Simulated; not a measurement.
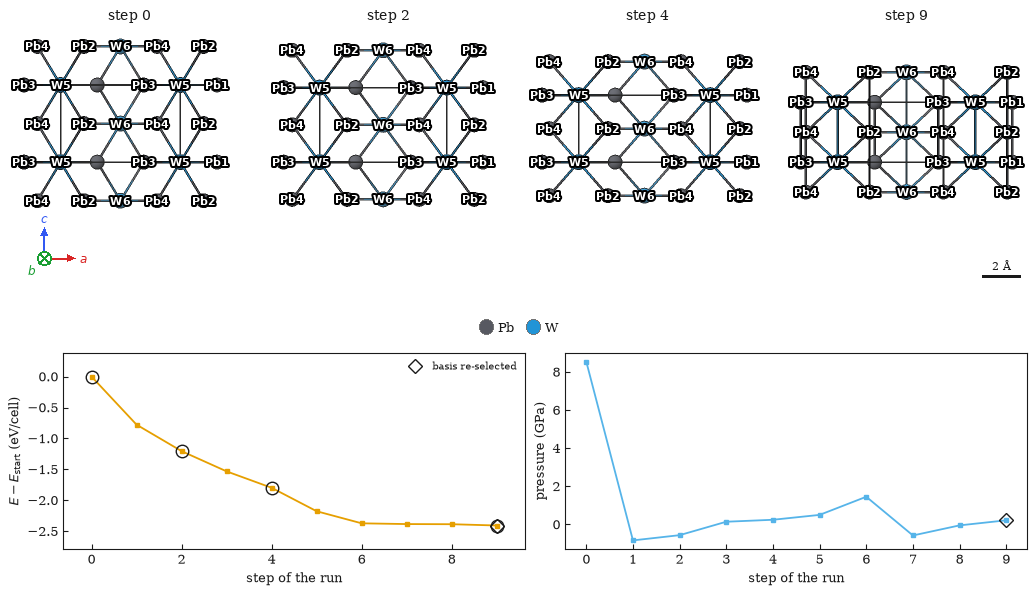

Frames of a relaxation of crystalline Pb2W (built on the rutile_136 type) (coarse preliminary run), marked on the history of the run. Style: ball-and-stick. Shown: the cell of the calculation, along the b axis.

Case: rutile type (P4_2/mnm, No. 136).

Theory: DFT PBE, scalar-relativistic, plane waves, PAW.

Input
```yaml
crystal:
  lattice:
    - [6.3538007821, 0.0, 0.0]
    - [0.0, 6.3538007821, 0.0]
    - [0.0, 0.0, 4.0924894458]
  atoms:
    - { symbol: Pb, position: [0.306, 0.306, 0.0] }
    - { symbol: Pb, position: [0.194, 0.806, 0.5] }
    - { symbol: Pb, position: [0.694, 0.694, 0.0] }
    - { symbol: Pb, position: [0.806, 0.194, 0.5] }
    - { symbol: W, position: [0.0, 0.0, 0.0] }
    - { symbol: W, position: [0.5, 0.5, 0.5] }
basis:
  ecutwfc: 420
kpoints:
  mp_grid: { grid: [4, 4, 4] }
hamiltonian:
  xc: pbe
scf:
  occupations: { method: gaussian, width: 0.1 }
  lower_state_search: "off"
output:
  forces: true
  stress: true
  eigenvalues: true
relax:
  adjacent_minimum: "off"
  f_tol: 0.04
  max_steps: 70
  cell: { stress_tol: 0.4 }
```

Launched with:
```bash
dft run input.yaml --threads 1 --pin off --max-ram 2560MiB --backend cpu --events-out ev --progress --plain --runs-dir out
```

Q: Describe the path.

A: Over 8 accepted moves (9 points after the start) the energy falls by 2.408 eV per cell of the calculation. Largest force component: 1.2 eV/Å at the start, 0.015 eV/Å at the end. Pressure: 8.54 GPa at the start and 0.22 GPa at the end. At 1 point the geometry stayed and the basis and grid were re-selected for the new cell (energy shift of 20.8 meV per cell of the calculation at most each time). The largest moves relative to the cell, 0.39 Å, are those of Pb1, Pb2, Pb3 and Pb4. Pb1 goes along [−1 −1 0]. W stays in place. Cell: a = b 6.354 → 7.311 Å (+15.1 %), c 4.092 → 3.176 Å (−22.4 %). Volume +2.7 %. Among the contacts that change: W5–W5 4.092 → 3.176 Å, Pb1–Pb1 4.092 → 3.176 Å, Pb1–W6 2.688 → 2.872 Å, Pb1–W5 2.750 → 2.776 Å. Bond angles that change, for instance: Pb1–W6–Pb1 99.1° → 67.1°, W5–Pb2–W5 99.1° → 67.1°, Pb1–W6–Pb3 80.9° → 112.9°. The space group stays P4_2/mnm (No. 136). The run took 2.2 min on 1 thread of Arm Neoverse V1 (shared host), peak memory 0.48 GiB. Energy changes below include the shifts from bases selected anew. From step 0 to 2: Pb atoms move most (0.21 Å), volume +9.0 %, energy −1.206 eV per cell of the calculation. From step 2 to 4: Pb atoms move most (0.07 Å), volume −3.6 %, energy −0.593 eV per cell of the calculation. From step 4 to 9: Pb atoms move most (0.09 Å), volume −2.2 %, energy −0.610 eV per cell of the calculation.

```tsv
step	E − E(0), meV/atom	largest force component, eV/Å	pressure, GPa	volume, Å³/atom	note
0	0.00	1.2410	8.54	27.536	
1	-129.63	0.5341	-0.84	30.507	
2	-200.92	0.1810	-0.56	30.004	
3	-255.44	0.0306	0.14	29.391	
4	-299.69	0.0625	0.25	28.933	
5	-362.89	0.0666	0.50	28.412	
6	-395.44	0.0773	1.45	27.805	
7	-397.45	0.0134	-0.58	28.469	
8	-397.85	0.0140	-0.05	28.286	
9	-401.32	0.0149	0.22	28.286	same geometry, new basis
```

Limits of the set-up: the k-point mesh may be coarse for a cell with partly filled bands.
